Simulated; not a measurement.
**Molecular dynamics, with input and output: GaNH5SClO (part 1 of 5)**

- system: GaNH5SClO
- method: RKS PBE0/def2-SVP

It belongs to a series of runs on one base structure; here: dynamics from the highest image of the converged band. Figures and captions count atoms from 1; the log counts them from 0 in places.

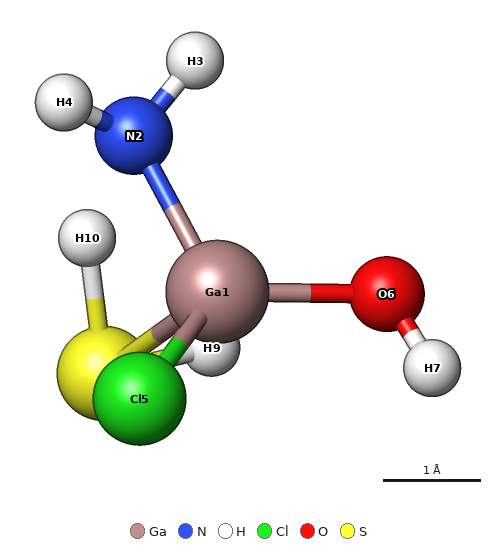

Figure 1. The structure as given in the input (ball-and-stick view, seen at an oblique angle; atoms are numbered from 1 in the order of the input). Sticks mark near contacts. Bond lengths as drawn: Cl–Ga 2.16 Å, Ga–N 1.90 Å, Ga–O 1.79 Å, Ga–S 2.56 Å, H–N 1.02 Å, H–O 0.96 Å and H–S 1.35 to 1.45 Å.

Input:
```yaml
crystal:
  periodic: [false, false, false]
  atoms:
    - { symbol: Ga, position_ang: [-0.020459, -0.285298, 0.260261] }
    - { symbol: "N", position_ang: [0.077254, -0.215385, 2.153059] }
    - { symbol: H, position_ang: [-0.807026, -0.006348, 2.616013] }
    - { symbol: H, position_ang: [0.786758, 0.40442, 2.541879] }
    - { symbol: Cl, position_ang: [1.533527, 0.692222, -0.880962] }
    - { symbol: O, position_ang: [-1.690477, -0.407969, -0.365414] }
    - { symbol: H, position_ang: [-1.757583, -0.330253, -1.322324] }
    - { symbol: S, position_ang: [0.730721, -2.690225, 0.696132] }
    - { symbol: H, position_ang: [-0.555079, -3.108253, 0.698793] }
    - { symbol: H, position_ang: [0.522666, -1.82651, 1.845463] }
basis:
  gaussian: { orbitals: def2-SVP }
hamiltonian:
  xc: pbe0
md:
  timestep: 0.5
  n_steps: 200
  ensemble: nve
  temperature: 100.0
  initial_velocities: maxwell_boltzmann
  seed: 4635
```

Run as:
```bash
dft run input.yaml --threads 4 --pin off --max-ram 5120MiB --backend cpu --events-out ev --progress --plain --runs-dir out
```

What the program printed:
```
Engine: dft, x86_64-unknown-linux-gnu
Functional definition: PBE0
  parameter a = 0.25
  parameter kappa = 0.804
  parameter beta = 0.06672455060314922
  exchange = (1 - a)*pbe_x(kappa = kappa, mu = beta*pi^2/3) + a*exact_x
  correlation = pbe_c(beta = beta)
1245 factors; integrals over basis functions are off by at most 5.7e-4 eV
mean field evaluation 1: about -79312.6645 eV, gradient 7.2e1 eV
mean field evaluation 2: about -79288.3066 eV, gradient 1.3e2 eV
mean field evaluation 4: about -79322.1641 eV, gradient 7.6e0 eV
mean field evaluation 8: about -79322.2921 eV, gradient 4.2e-1 eV
mean field evaluation 16: about -79322.2925 eV, gradient 1.8e-5 eV
mean field -79322.29250414 eV, -2915.0404829463 hartree, gradient 1.9e-5 eV, S^2 0.000000; 0 other end points of the search recorded, 0 dependent functions left out
the calculation of the forces begins
reference -79322.29253294 eV, -2915.0404840047 hartree; 42, 42 occupied and 79, 79 virtual orbitals, 1245 factors
md step     0: t =     0.00 fs  T =   100.0 K  F+E_penalty+E_count = -79322.29250414 eV  E_kin = 0.103408 eV  conserved = -79322.18909614 eV  (28 SCF iters)
these checks for a lower state are left out or cut short: starts, cluster_reference, orbital_swaps, neighbouring_geometries, increment
1245 factors; integrals over basis functions are off by at most 5.7e-4 eV
mean field -79322.29157525 eV, -2915.0404488101 hartree, gradient 6.9e-6 eV, S^2 0.000000; 0 other end points of the search recorded, 0 dependent functions left out
the calculation of the forces begins
reference -79322.29160404 eV, -2915.0404498680 hartree; 42, 42 occupied and 79, 79 virtual orbitals, 1245 factors
md step     1: t =     0.50 fs  T =    99.1 K  F+E_penalty+E_count = -79322.29157525 eV  E_kin = 0.102490 eV  conserved = -79322.18908541 eV  (25 SCF iters)
[... from here on the SCF iterations and repeated set-up lines of each step are left out, up to the last step ...]
md step     2: t =     1.00 fs  T =    96.6 K  F+E_penalty+E_count = -79322.28890338 eV  E_kin = 0.099845 eV  conserved = -79322.18905805 eV  (25 SCF iters)
md step     3: t =     1.50 fs  T =    92.7 K  F+E_penalty+E_count = -79322.28491381 eV  E_kin = 0.095891 eV  conserved = -79322.18902256 eV  (24 SCF iters)
md step     4: t =     2.00 fs  T =    88.2 K  F+E_penalty+E_count = -79322.28015971 eV  E_kin = 0.091170 eV  conserved = -79322.18898964 eV  (24 SCF iters)
md step     5: t =     2.50 fs  T =    83.3 K  F+E_penalty+E_count = -79322.27515704 eV  E_kin = 0.086189 eV  conserved = -79322.18896786 eV  (24 SCF iters)
md step     6: t =     3.00 fs  T =    78.6 K  F+E_penalty+E_count = -79322.27025321 eV  E_kin = 0.081294 eV  conserved = -79322.18895968 eV  (24 SCF iters)
md step     7: t =     3.50 fs  T =    74.1 K  F+E_penalty+E_count = -79322.26558338 eV  E_kin = 0.076621 eV  conserved = -79322.18896196 eV  (24 SCF iters)
md step     8: t =     4.00 fs  T =    69.8 K  F+E_penalty+E_count = -79322.26112013 eV  E_kin = 0.072153 eV  conserved = -79322.18896729 eV  (24 SCF iters)
md step     9: t =     4.50 fs  T =    65.6 K  F+E_penalty+E_count = -79322.25678503 eV  E_kin = 0.067816 eV  conserved = -79322.18896876 eV  (24 SCF iters)
md step    10: t =     5.00 fs  T =    61.5 K  F+E_penalty+E_count = -79322.25255911 eV  E_kin = 0.063597 eV  conserved = -79322.18896247 eV  (24 SCF iters)
md step    11: t =     5.50 fs  T =    57.6 K  F+E_penalty+E_count = -79322.24854352 eV  E_kin = 0.059594 eV  conserved = -79322.18894922 eV  (24 SCF iters)
md step    12: t =     6.00 fs  T =    54.2 K  F+E_penalty+E_count = -79322.24494700 eV  E_kin = 0.056013 eV  conserved = -79322.18893373 eV  (24 SCF iters)
md step    13: t =     6.50 fs  T =    51.3 K  F+E_penalty+E_count = -79322.24201322 eV  E_kin = 0.053091 eV  conserved = -79322.18892216 eV  (24 SCF iters)
md step    14: t =     7.00 fs  T =    49.3 K  F+E_penalty+E_count = -79322.23992496 eV  E_kin = 0.051005 eV  conserved = -79322.18891952 eV  (24 SCF iters)
md step    15: t =     7.50 fs  T =    48.2 K  F+E_penalty+E_count = -79322.23872665 eV  E_kin = 0.049799 eV  conserved = -79322.18892746 eV  (24 SCF iters)
md step    16: t =     8.00 fs  T =    47.7 K  F+E_penalty+E_count = -79322.23829837 eV  E_kin = 0.049355 eV  conserved = -79322.18894365 eV  (24 SCF iters)
md step    17: t =     8.50 fs  T =    47.8 K  F+E_penalty+E_count = -79322.23839226 eV  E_kin = 0.049430 eV  conserved = -79322.18896253 eV  (25 SCF iters)
md step    18: t =     9.00 fs  T =    48.1 K  F+E_penalty+E_count = -79322.23871918 eV  E_kin = 0.049742 eV  conserved = -79322.18897741 eV  (25 SCF iters)
md step    19: t =     9.50 fs  T =    48.4 K  F+E_penalty+E_count = -79322.23905230 eV  E_kin = 0.050069 eV  conserved = -79322.18898323 eV  (25 SCF iters)
md step    20: t =    10.00 fs  T =    48.7 K  F+E_penalty+E_count = -79322.23930445 eV  E_kin = 0.050325 eV  conserved = -79322.18897897 eV  (24 SCF iters)
md step    21: t =    10.50 fs  T =    48.9 K  F+E_penalty+E_count = -79322.23954288 eV  E_kin = 0.050575 eV  conserved = -79322.18896838 eV  (24 SCF iters)
md step    22: t =    11.00 fs  T =    49.3 K  F+E_penalty+E_count = -79322.23993022 eV  E_kin = 0.050972 eV  conserved = -79322.18895848 eV  (29 SCF iters)
md step    23: t =    11.50 fs  T =    50.0 K  F+E_penalty+E_count = -79322.24061574 eV  E_kin = 0.051659 eV  conserved = -79322.18895643 eV  (24 SCF iters)
md step    24: t =    12.00 fs  T =    50.9 K  F+E_penalty+E_count = -79322.24162778 eV  E_kin = 0.052662 eV  conserved = -79322.18896552 eV  (24 SCF iters)
md step    25: t =    12.50 fs  T =    52.1 K  F+E_penalty+E_count = -79322.24282321 eV  E_kin = 0.053840 eV  conserved = -79322.18898362 eV  (24 SCF iters)
md step    26: t =    13.00 fs  T =    53.1 K  F+E_penalty+E_count = -79322.24392063 eV  E_kin = 0.054916 eV  conserved = -79322.18900419 eV  (24 SCF iters)
md step    27: t =    13.50 fs  T =    53.8 K  F+E_penalty+E_count = -79322.24460188 eV  E_kin = 0.055583 eV  conserved = -79322.18901930 eV  (24 SCF iters)
md step    28: t =    14.00 fs  T =    53.8 K  F+E_penalty+E_count = -79322.24463314 eV  E_kin = 0.055610 eV  conserved = -79322.18902358 eV  (24 SCF iters)
md step    29: t =    14.50 fs  T =    53.1 K  F+E_penalty+E_count = -79322.24394872 eV  E_kin = 0.054932 eV  conserved = -79322.18901642 eV  (24 SCF iters)
md step    30: t =    15.00 fs  T =    51.9 K  F+E_penalty+E_count = -79322.24266337 eV  E_kin = 0.053662 eV  conserved = -79322.18900111 eV  (24 SCF iters)
md step    31: t =    15.50 fs  T =    50.3 K  F+E_penalty+E_count = -79322.24101666 eV  E_kin = 0.052033 eV  conserved = -79322.18898401 eV  (24 SCF iters)
md step    32: t =    16.00 fs  T =    48.6 K  F+E_penalty+E_count = -79322.23927652 eV  E_kin = 0.050305 eV  conserved = -79322.18897103 eV  (25 SCF iters)
md step    33: t =    16.50 fs  T =    47.1 K  F+E_penalty+E_count = -79322.23764686 eV  E_kin = 0.048682 eV  conserved = -79322.18896525 eV  (25 SCF iters)
md step    34: t =    17.00 fs  T =    45.7 K  F+E_penalty+E_count = -79322.23621641 eV  E_kin = 0.047250 eV  conserved = -79322.18896667 eV  (24 SCF iters)
md step    35: t =    17.50 fs  T =    44.5 K  F+E_penalty+E_count = -79322.23496356 eV  E_kin = 0.045992 eV  conserved = -79322.18897135 eV  (24 SCF iters)
md step    36: t =    18.00 fs  T =    43.4 K  F+E_penalty+E_count = -79322.23381646 eV  E_kin = 0.044843 eV  conserved = -79322.18897374 eV  (26 SCF iters)
md step    37: t =    18.50 fs  T =    42.3 K  F+E_penalty+E_count = -79322.23273952 eV  E_kin = 0.043771 eV  conserved = -79322.18896893 eV  (25 SCF iters)
md step    38: t =    19.00 fs  T =    41.4 K  F+E_penalty+E_count = -79322.23180954 eV  E_kin = 0.042854 eV  conserved = -79322.18895517 eV  (25 SCF iters)
md step    39: t =    19.50 fs  T =    40.9 K  F+E_penalty+E_count = -79322.23124277 eV  E_kin = 0.042308 eV  conserved = -79322.18893517 eV  (25 SCF iters)
md step    40: t =    20.00 fs  T =    41.0 K  F+E_penalty+E_count = -79322.23135133 eV  E_kin = 0.042436 eV  conserved = -79322.18891576 eV  (26 SCF iters)
md step    41: t =    20.50 fs  T =    42.1 K  F+E_penalty+E_count = -79322.23243623 eV  E_kin = 0.043531 eV  conserved = -79322.18890543 eV  (24 SCF iters)
md step    42: t =    21.00 fs  T =    44.2 K  F+E_penalty+E_count = -79322.23465600 eV  E_kin = 0.045745 eV  conserved = -79322.18891059 eV  (25 SCF iters)
md step    43: t =    21.50 fs  T =    47.4 K  F+E_penalty+E_count = -79322.23792786 eV  E_kin = 0.048995 eV  conserved = -79322.18893246 eV  (25 SCF iters)
md step    44: t =    22.00 fs  T =    51.2 K  F+E_penalty+E_count = -79322.24190913 eV  E_kin = 0.052943 eV  conserved = -79322.18896616 eV  (25 SCF iters)
md step    45: t =    22.50 fs  T =    55.2 K  F+E_penalty+E_count = -79322.24607306 eV  E_kin = 0.057070 eV  conserved = -79322.18900261 eV  (25 SCF iters)
md step    46: t =    23.00 fs  T =    58.8 K  F+E_penalty+E_count = -79322.24985091 eV  E_kin = 0.060819 eV  conserved = -79322.18903179 eV  (29 SCF iters)
md step    47: t =    23.50 fs  T =    61.6 K  F+E_penalty+E_count = -79322.25278674 eV  E_kin = 0.063740 eV  conserved = -79322.18904659 eV  (25 SCF iters)
md step    48: t =    24.00 fs  T =    63.4 K  F+E_penalty+E_count = -79322.25464819 eV  E_kin = 0.065603 eV  conserved = -79322.18904495 eV  (25 SCF iters)
md step    49: t =    24.50 fs  T =    64.2 K  F+E_penalty+E_count = -79322.25545975 eV  E_kin = 0.066430 eV  conserved = -79322.18902993 eV  (25 SCF iters)
md step    50: t =    25.00 fs  T =    64.3 K  F+E_penalty+E_count = -79322.25545549 eV  E_kin = 0.066447 eV  conserved = -79322.18900816 eV  (25 SCF iters)
md step    51: t =    25.50 fs  T =    63.8 K  F+E_penalty+E_count = -79322.25497492 eV  E_kin = 0.065987 eV  conserved = -79322.18898753 eV  (25 SCF iters)
md step    52: t =    26.00 fs  T =    63.2 K  F+E_penalty+E_count = -79322.25433962 eV  E_kin = 0.065365 eV  conserved = -79322.18897457 eV  (25 SCF iters)
md step    53: t =    26.50 fs  T =    62.6 K  F+E_penalty+E_count = -79322.25375135 eV  E_kin = 0.064779 eV  conserved = -79322.18897272 eV  (25 SCF iters)
md step    54: t =    27.00 fs  T =    62.1 K  F+E_penalty+E_count = -79322.25324096 eV  E_kin = 0.064260 eV  conserved = -79322.18898069 eV  (24 SCF iters)
md step    55: t =    27.50 fs  T =    61.6 K  F+E_penalty+E_count = -79322.25268456 eV  E_kin = 0.063690 eV  conserved = -79322.18899415 eV  (26 SCF iters)
md step    56: t =    28.00 fs  T =    60.8 K  F+E_penalty+E_count = -79322.25187332 eV  E_kin = 0.062866 eV  conserved = -79322.18900687 eV  (25 SCF iters)
md step    57: t =    28.50 fs  T =    59.6 K  F+E_penalty+E_count = -79322.25060937 eV  E_kin = 0.061596 eV  conserved = -79322.18901339 eV  (25 SCF iters)
md step    58: t =    29.00 fs  T =    57.8 K  F+E_penalty+E_count = -79322.24878686 eV  E_kin = 0.059775 eV  conserved = -79322.18901226 eV  (25 SCF iters)
md step    59: t =    29.50 fs  T =    55.5 K  F+E_penalty+E_count = -79322.24642094 eV  E_kin = 0.057416 eV  conserved = -79322.18900494 eV  (25 SCF iters)
md step    60: t =    30.00 fs  T =    52.8 K  F+E_penalty+E_count = -79322.24362172 eV  E_kin = 0.054626 eV  conserved = -79322.18899554 eV  (25 SCF iters)
md step    61: t =    30.50 fs  T =    49.8 K  F+E_penalty+E_count = -79322.24053111 eV  E_kin = 0.051543 eV  conserved = -79322.18898785 eV  (24 SCF iters)
md step    62: t =    31.00 fs  T =    46.7 K  F+E_penalty+E_count = -79322.23726567 eV  E_kin = 0.048283 eV  conserved = -79322.18898305 eV  (25 SCF iters)
md step    63: t =    31.50 fs  T =    43.4 K  F+E_penalty+E_count = -79322.23390023 eV  E_kin = 0.044921 eV  conserved = -79322.18897876 eV  (25 SCF iters)
md step    64: t =    32.00 fs  T =    40.2 K  F+E_penalty+E_count = -79322.23050227 eV  E_kin = 0.041531 eV  conserved = -79322.18897124 eV  (25 SCF iters)
md step    65: t =    32.50 fs  T =    37.0 K  F+E_penalty+E_count = -79322.22719101 eV  E_kin = 0.038233 eV  conserved = -79322.18895756 eV  (24 SCF iters)
md step    66: t =    33.00 fs  T =    34.1 K  F+E_penalty+E_count = -79322.22418279 eV  E_kin = 0.035245 eV  conserved = -79322.18893771 eV  (24 SCF iters)
md step    67: t =    33.50 fs  T =    31.8 K  F+E_penalty+E_count = -79322.22178915 eV  E_kin = 0.032874 eV  conserved = -79322.18891554 eV  (24 SCF iters)
md step    68: t =    34.00 fs  T =    30.4 K  F+E_penalty+E_count = -79322.22035745 eV  E_kin = 0.031460 eV  conserved = -79322.18889728 eV  (24 SCF iters)
md step    69: t =    34.50 fs  T =    30.3 K  F+E_penalty+E_count = -79322.22017311 eV  E_kin = 0.031284 eV  conserved = -79322.18888935 eV  (25 SCF iters)
md step    70: t =    35.00 fs  T =    31.4 K  F+E_penalty+E_count = -79322.22135896 eV  E_kin = 0.032463 eV  conserved = -79322.18889589 eV  (30 SCF iters)
md step    71: t =    35.50 fs  T =    33.7 K  F+E_penalty+E_count = -79322.22381032 eV  E_kin = 0.034893 eV  conserved = -79322.18891702 eV  (24 SCF iters)
md step    72: t =    36.00 fs  T =    37.0 K  F+E_penalty+E_count = -79322.22719353 eV  E_kin = 0.038245 eV  conserved = -79322.18894851 eV  (24 SCF iters)
md step    73: t =    36.50 fs  T =    40.6 K  F+E_penalty+E_count = -79322.23101404 eV  E_kin = 0.042032 eV  conserved = -79322.18898246 eV  (25 SCF iters)
md step    74: t =    37.00 fs  T =    44.2 K  F+E_penalty+E_count = -79322.23473845 eV  E_kin = 0.045728 eV  conserved = -79322.18901022 eV  (25 SCF iters)
md step    75: t =    37.50 fs  T =    47.3 K  F+E_penalty+E_count = -79322.23793113 eV  E_kin = 0.048906 eV  conserved = -79322.18902505 eV  (24 SCF iters)
md step    76: t =    38.00 fs  T =    49.6 K  F+E_penalty+E_count = -79322.24035937 eV  E_kin = 0.051335 eV  conserved = -79322.18902477 eV  (24 SCF iters)
md step    77: t =    38.50 fs  T =    51.3 K  F+E_penalty+E_count = -79322.24202642 eV  E_kin = 0.053014 eV  conserved = -79322.18901277 eV  (24 SCF iters)
md step    78: t =    39.00 fs  T =    52.3 K  F+E_penalty+E_count = -79322.24311813 eV  E_kin = 0.054121 eV  conserved = -79322.18899694 eV  (24 SCF iters)
md step    79: t =    39.50 fs  T =    53.1 K  F+E_penalty+E_count = -79322.24388307 eV  E_kin = 0.054898 eV  conserved = -79322.18898538 eV  (24 SCF iters)
md step    80: t =    40.00 fs  T =    53.7 K  F+E_penalty+E_count = -79322.24450190 eV  E_kin = 0.055518 eV  conserved = -79322.18898388 eV  (24 SCF iters)
md step    81: t =    40.50 fs  T =    54.2 K  F+E_penalty+E_count = -79322.24500090 eV  E_kin = 0.056009 eV  conserved = -79322.18899240 eV  (24 SCF iters)
md step    82: t =    41.00 fs  T =    54.4 K  F+E_penalty+E_count = -79322.24525116 eV  E_kin = 0.056246 eV  conserved = -79322.18900562 eV  (24 SCF iters)
md step    83: t =    41.50 fs  T =    54.2 K  F+E_penalty+E_count = -79322.24504843 eV  E_kin = 0.056032 eV  conserved = -79322.18901631 eV  (24 SCF iters)
md step    84: t =    42.00 fs  T =    53.4 K  F+E_penalty+E_count = -79322.24422936 eV  E_kin = 0.055211 eV  conserved = -79322.18901796 eV  (24 SCF iters)
md step    85: t =    42.50 fs  T =    52.0 K  F+E_penalty+E_count = -79322.24277058 eV  E_kin = 0.053762 eV  conserved = -79322.18900831 eV  (24 SCF iters)
md step    86: t =    43.00 fs  T =    50.1 K  F+E_penalty+E_count = -79322.24082455 eV  E_kin = 0.051835 eV  conserved = -79322.18898983 eV  (24 SCF iters)
md step    87: t =    43.50 fs  T =    48.1 K  F+E_penalty+E_count = -79322.23868153 eV  E_kin = 0.049713 eV  conserved = -79322.18896842 eV  (24 SCF iters)
md step    88: t =    44.00 fs  T =    46.2 K  F+E_penalty+E_count = -79322.23667793 eV  E_kin = 0.047727 eV  conserved = -79322.18895070 eV  (25 SCF iters)
md step    89: t =    44.50 fs  T =    44.6 K  F+E_penalty+E_count = -79322.23509116 eV  E_kin = 0.046149 eV  conserved = -79322.18894185 eV  (25 SCF iters)
md step    90: t =    45.00 fs  T =    43.6 K  F+E_penalty+E_count = -79322.23406075 eV  E_kin = 0.045118 eV  conserved = -79322.18894322 eV  (25 SCF iters)
md step    91: t =    45.50 fs  T =    43.1 K  F+E_penalty+E_count = -79322.23356584 eV  E_kin = 0.044614 eV  conserved = -79322.18895215 eV  (25 SCF iters)
md step    92: t =    46.00 fs  T =    43.0 K  F+E_penalty+E_count = -79322.23346500 eV  E_kin = 0.044501 eV  conserved = -79322.18896355 eV  (25 SCF iters)
md step    93: t =    46.50 fs  T =    43.1 K  F+E_penalty+E_count = -79322.23358051 eV  E_kin = 0.044610 eV  conserved = -79322.18897098 eV  (25 SCF iters)
md step    94: t =    47.00 fs  T =    43.3 K  F+E_penalty+E_count = -79322.23379660 eV  E_kin = 0.044827 eV  conserved = -79322.18897007 eV  (25 SCF iters)
md step    95: t =    47.50 fs  T =    43.7 K  F+E_penalty+E_count = -79322.23412803 eV  E_kin = 0.045168 eV  conserved = -79322.18895998 eV  (29 SCF iters)
md step    96: t =    48.00 fs  T =    44.3 K  F+E_penalty+E_count = -79322.23473033 eV  E_kin = 0.045786 eV  conserved = -79322.18894474 eV  (26 SCF iters)
md step    97: t =    48.50 fs  T =    45.4 K  F+E_penalty+E_count = -79322.23584129 eV  E_kin = 0.046911 eV  conserved = -79322.18893046 eV  (25 SCF iters)
md step    98: t =    49.00 fs  T =    47.2 K  F+E_penalty+E_count = -79322.23768184 eV  E_kin = 0.048758 eV  conserved = -79322.18892381 eV  (26 SCF iters)
md step    99: t =    49.50 fs  T =    49.7 K  F+E_penalty+E_count = -79322.24035633 eV  E_kin = 0.051428 eV  conserved = -79322.18892792 eV  (25 SCF iters)
md step   100: t =    50.00 fs  T =    53.1 K  F+E_penalty+E_count = -79322.24380181 eV  E_kin = 0.054860 eV  conserved = -79322.18894165 eV  (25 SCF iters)
md step   101: t =    50.50 fs  T =    56.9 K  F+E_penalty+E_count = -79322.24780426 eV  E_kin = 0.058844 eV  conserved = -79322.18896033 eV  (24 SCF iters)
md step   102: t =    51.00 fs  T =    61.0 K  F+E_penalty+E_count = -79322.25206949 eV  E_kin = 0.063091 eV  conserved = -79322.18897876 eV  (24 SCF iters)
md step   103: t =    51.50 fs  T =    65.1 K  F+E_penalty+E_count = -79322.25630724 eV  E_kin = 0.067314 eV  conserved = -79322.18899277 eV  (24 SCF iters)
md step   104: t =    52.00 fs  T =    68.9 K  F+E_penalty+E_count = -79322.26029172 eV  E_kin = 0.071290 eV  conserved = -79322.18900192 eV  (24 SCF iters)
md step   105: t =    52.50 fs  T =    72.4 K  F+E_penalty+E_count = -79322.26387216 eV  E_kin = 0.074864 eV  conserved = -79322.18900831 eV  (24 SCF iters)
md step   106: t =    53.00 fs  T =    75.4 K  F+E_penalty+E_count = -79322.26694220 eV  E_kin = 0.077927 eV  conserved = -79322.18901485 eV  (24 SCF iters)
md step   107: t =    53.50 fs  T =    77.7 K  F+E_penalty+E_count = -79322.26939364 eV  E_kin = 0.080370 eV  conserved = -79322.18902382 eV  (24 SCF iters)
md step   108: t =    54.00 fs  T =    79.3 K  F+E_penalty+E_count = -79322.27108335 eV  E_kin = 0.082049 eV  conserved = -79322.18903484 eV  (24 SCF iters)
md step   109: t =    54.50 fs  T =    80.1 K  F+E_penalty+E_count = -79322.27183775 eV  E_kin = 0.082793 eV  conserved = -79322.18904502 eV  (24 SCF iters)
md step   110: t =    55.00 fs  T =    79.7 K  F+E_penalty+E_count = -79322.27149727 eV  E_kin = 0.082448 eV  conserved = -79322.18904976 eV  (24 SCF iters)
```

Run time: the PBE0/def2-SVP dynamics run behind this (10 atoms in its input) took 5.7 min of wall time on 4 threads of Intel Xeon Platinum 8488C (Sapphire Rapids), with a peak memory of 0.35 GiB. The host was shared, so the time is rough. The program was a development build.
